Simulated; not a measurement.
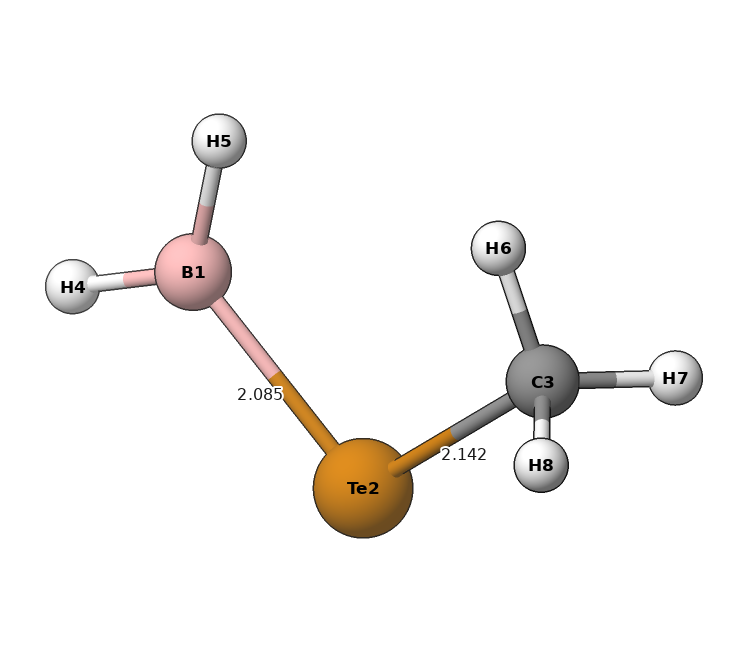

Bond lengths are marked in Å; every bond is drawn as one stick. The geometry was computed by an optimisation with PBE0-D4/def2-TZVP. No frequency run is at hand to confirm it as a minimum.

### Which of the marked bonds are single, double, triple or aromatic?

B1–Te2 single; Te2–C3 single.

### Write the SMILES.

B[Te]C

Timing: the PBE0-D4/def2-TZVP relaxation behind this (8 atoms in its input) took 90 s on 2 threads (processor not recorded). The program was a development build.
